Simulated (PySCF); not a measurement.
## Run report: C3H4FGaO, geometry relaxation

System: C3H4FGaO.
Method: PBE0-D3(BJ)/def2-SVP geometry optimisation, gas phase (PySCF 2.14.0).

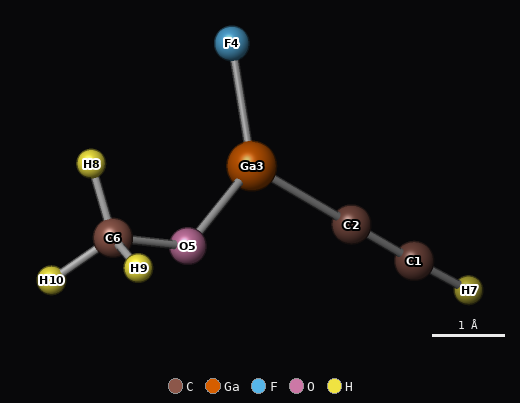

**Figure 1.** The starting structure (ball-and-stick view, seen at a tilt; atoms are numbered from 1 in the order of the input). Sticks mark near contacts. Bond lengths as drawn: C–C 1.23 Å, C–Ga 1.95 Å, C–H 1.04 to 1.11 Å, C–O 1.42 Å, F–Ga 1.73 Å and Ga–O 1.74 Å.

Input:
```
{"job": {"xc": "PBE0", "basis": "def2-SVP", "d3": "d3bj", "grid": 1, "shake": 0.01, "kind": "geom"}, "charge": 0, "multiplicity": 1}
C      3.325880     0.512690    -0.506380
C      2.101980     0.577210    -0.416710
Ga     0.158560     0.683680    -0.284790
F     -0.723040     1.928880    -1.092270
O     -0.576210    -0.539930     0.704630
C     -1.899380    -0.845570     1.106250
H      4.366260     0.485700    -0.585610
H     -2.614580    -0.137770     0.705700
H     -1.947850    -0.830690     2.219700
H     -2.141170    -1.855130     0.757200
```

The first line tells a small driver script what to run in PySCF; the rest is the geometry in Å.

Hardware: 1 CPU thread, shared host.

Command:
```bash
OMP_NUM_THREADS=1 python <driver script> task.json out
```

What the program printed:
```
step   0  E = -2215.59498691  max force = 0.051382
step   1  E = -2215.59974328  max force = 0.012136
step   2  E = -2215.60047882  max force = 0.002888
step   3  E = -2215.60079444  max force = 0.001973
step   4  E = -2215.60096214  max force = 0.003333
step   5  E = -2215.60098822  max force = 0.001704
step   6  E = -2215.60099644  max force = 0.000329
optimisation converged
```

Trajectory as extended XYZ (Å, eV, eV/Å), 7 frames, from step=0 to step=6:
```
10
Properties=species:S:1:pos:R:3:forces:R:3 step=0 energy=-60289.41045
C     3.3259    0.5127   -0.5064   -2.6421   0.1912   0.1829
C     2.1020    0.5772   -0.4167    0.1624   0.0661  -0.1118
Ga    0.1586    0.6837   -0.2848    1.7622  -0.2762   0.0448
F    -0.7230    1.9289   -1.0923   -0.4103   0.3560  -0.2377
O    -0.5762   -0.5399    0.7046   -0.6594  -0.4777   0.4726
C    -1.8994   -0.8456    1.1062    1.2279   0.0835   0.3406
H     4.3663    0.4857   -0.5856    1.4273  -0.0922  -0.0941
H    -2.6146   -0.1378    0.7057   -0.5896   0.3608  -0.1782
H    -1.9479   -0.8307    2.2197   -0.0847  -0.0182  -0.3993
H    -2.1412   -1.8551    0.7572   -0.1937  -0.1932  -0.0199
10
Properties=species:S:1:pos:R:3:forces:R:3 step=1 energy=-60289.53988
C     3.3317    0.5739   -0.5522   -0.1961   0.0256   0.0444
C     2.1219    0.5715   -0.4125   -0.3968   0.0205   0.0021
Ga    0.2198    0.5880   -0.2124    0.6240   0.0254  -0.0727
F    -0.7219    1.8266   -1.0141   -0.0758  -0.1163   0.0807
O    -0.5580   -0.6339    0.7790   -0.0798  -0.0075   0.0541
C    -1.9106   -0.8307    1.0975    0.2825   0.0849   0.0113
H     4.3994    0.5838   -0.6668    0.0976  -0.0160  -0.0200
H    -2.5734   -0.0742    0.6473   -0.0961   0.0105  -0.0091
H    -2.0375   -0.7982    2.1957   -0.0477  -0.0050  -0.0977
H    -2.2210   -1.8277    0.7462   -0.1119  -0.0220   0.0067
10
Properties=species:S:1:pos:R:3:forces:R:3 step=2 energy=-60289.55989
C     3.3194    0.5783   -0.5546    0.0177   0.0144   0.0124
C     2.1118    0.5716   -0.4058    0.0342   0.0495  -0.0432
Ga    0.2409    0.5785   -0.1936    0.1160  -0.0125  -0.0368
F    -0.7536    1.7801   -0.9825   -0.0660  -0.0243   0.0333
O    -0.5357   -0.6440    0.7958   -0.1485  -0.0945   0.0995
C    -1.8957   -0.8209    1.0878    0.0938   0.0821  -0.0527
H     4.3883    0.5871   -0.6803   -0.0006  -0.0110  -0.0057
H    -2.5452   -0.0579    0.6246   -0.0172   0.0062  -0.0132
H    -2.0506   -0.7817    2.1792   -0.0169  -0.0014   0.0148
H    -2.2294   -1.8122    0.7371   -0.0124  -0.0083  -0.0083
10
Properties=species:S:1:pos:R:3:forces:R:3 step=3 energy=-60289.56848
C     3.3282    0.5909   -0.5644    0.0543  -0.0003  -0.0020
C     2.1224    0.5671   -0.4042    0.1015   0.0421  -0.0498
Ga    0.2591    0.5444   -0.1744   -0.0266  -0.0371   0.0390
F    -0.7785    1.7283   -0.9326   -0.0408   0.0153  -0.0144
O    -0.5276   -0.6709    0.8211   -0.0194  -0.0638   0.0557
C    -1.8962   -0.8085    1.0798   -0.0924   0.0479  -0.0730
H     4.3961    0.6098   -0.7038   -0.0301  -0.0023   0.0044
H    -2.5160   -0.0341    0.5923    0.0231  -0.0024   0.0035
H    -2.0839   -0.7554    2.1652    0.0087   0.0015   0.0353
H    -2.2533   -1.7926    0.7286    0.0218  -0.0009   0.0015
10
Properties=species:S:1:pos:R:3:forces:R:3 step=4 energy=-60289.57305
C     3.3430    0.6052   -0.5789    0.0291  -0.0114  -0.0052
C     2.1409    0.5624   -0.3966    0.0358   0.0253  -0.0037
Ga    0.2803    0.5076   -0.1321   -0.0431  -0.0630   0.0161
F    -0.7895    1.6649   -0.8895   -0.0111   0.0322  -0.0177
O    -0.5256   -0.7013    0.8622    0.0946  -0.0031   0.0007
C    -1.9065   -0.7945    1.0696   -0.1714   0.0170  -0.0221
H     4.4072    0.6373   -0.7404   -0.0169   0.0050   0.0052
H    -2.4834   -0.0049    0.5542    0.0349  -0.0079   0.0086
H    -2.1338   -0.7279    2.1476    0.0137   0.0001   0.0128
H    -2.2823   -1.7697    0.7116    0.0343   0.0060   0.0053
10
Properties=species:S:1:pos:R:3:forces:R:3 step=5 energy=-60289.57376
C     3.3477    0.6090   -0.5796    0.0035  -0.0106  -0.0027
C     2.1460    0.5572   -0.3959    0.0063   0.0016  -0.0010
Ga    0.2842    0.4877   -0.1298   -0.0189  -0.0070   0.0223
F    -0.7839    1.6543   -0.8783   -0.0003   0.0058  -0.0156
O    -0.5276   -0.7142    0.8685    0.0617   0.0028  -0.0065
C    -1.9131   -0.7900    1.0671   -0.0876  -0.0020  -0.0061
H     4.4109    0.6501   -0.7428   -0.0015   0.0055   0.0043
H    -2.4743    0.0062    0.5462    0.0147  -0.0014   0.0041
H    -2.1449   -0.7192    2.1441    0.0111   0.0013  -0.0024
H    -2.2946   -1.7621    0.7081    0.0111   0.0040   0.0037
10
Properties=species:S:1:pos:R:3:forces:R:3 step=6 energy=-60289.57398
C     3.3493    0.6077   -0.5772   -0.0044  -0.0052   0.0002
C     2.1478    0.5556   -0.3924   -0.0043  -0.0011   0.0071
Ga    0.2853    0.4857   -0.1251   -0.0034   0.0028  -0.0083
F    -0.7793    1.6502   -0.8835    0.0043  -0.0043  -0.0005
O    -0.5288   -0.7158    0.8712    0.0169   0.0020   0.0018
C    -1.9168   -0.7883    1.0654   -0.0111  -0.0004   0.0041
H     4.4122    0.6510   -0.7410    0.0029   0.0025   0.0023
H    -2.4722    0.0116    0.5451   -0.0009   0.0008  -0.0022
H    -2.1492   -0.7198    2.1423    0.0004   0.0010  -0.0041
H    -2.2980   -1.7588    0.7029   -0.0005   0.0019  -0.0005
```

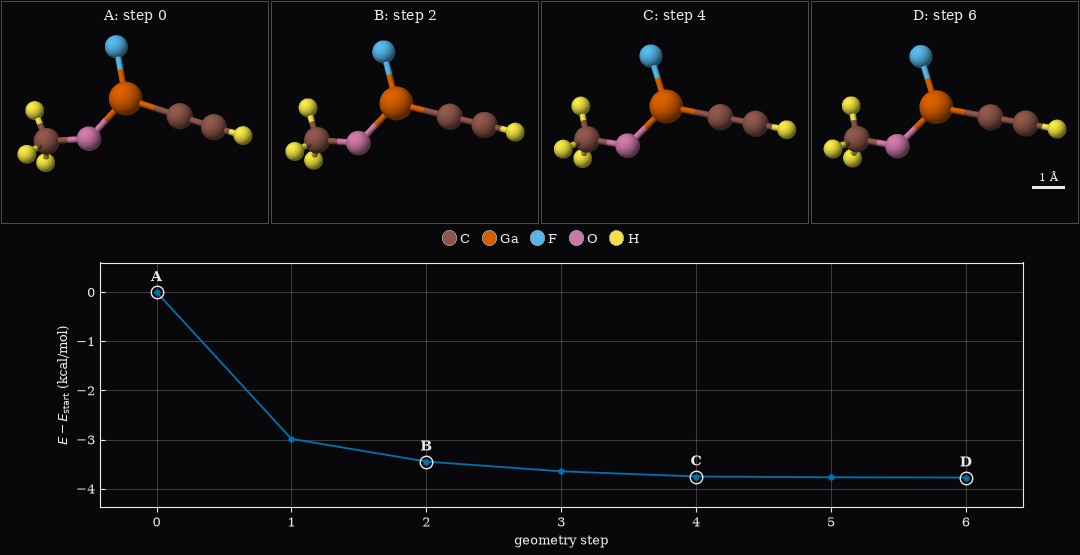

**Figure 2.** Frames of the relaxation (ball-and-stick view, seen at a tilt) above the curves, on which the letters mark them (steps are counted from 0).

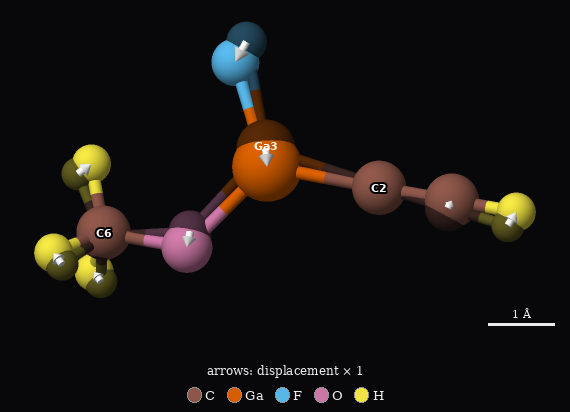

**Figure 3.** Start (faint) and end (solid) with the displacements as white arrows, at true length (ball-and-stick view, seen at a tilt). The two geometries are laid on each other by the best rigid fit. After 6 geometry steps the energy has fallen by 3.77 kcal/mol. The largest force component goes from 2.6 to 0.017 eV/Å. The largest move after the best rigid fit is that of F4, 0.36 Å. By element the largest moves are F 0.36 Å, Ga 0.28 Å, H 0.26 Å, O 0.25 Å, C 0.13 Å. Distances before and after: C2–Ga3 1.951 → 1.883 Å, C1–H7 1.044 → 1.076 Å, Ga3–F4 1.726 → 1.751 Å, Ga3–O5 1.737 → 1.760 Å. Among the angles that change: Ga3–O5–C6 135.1° → 124.8°, C2–Ga3–O5 114.9° → 124.3°, F4–Ga3–O5 124.0° → 114.7°. (Atoms are counted from 1 in the order of the input.)

Summary:

- outcome: converged
- total energy: −2215.600996 hartree
- dipole moment: 1.28 D
- point group: Cs
- wall time: 46 s
- peak memory: 0.5 GiB

Hardware: one thread of Arm Neoverse V1. The machine was shared with other jobs.
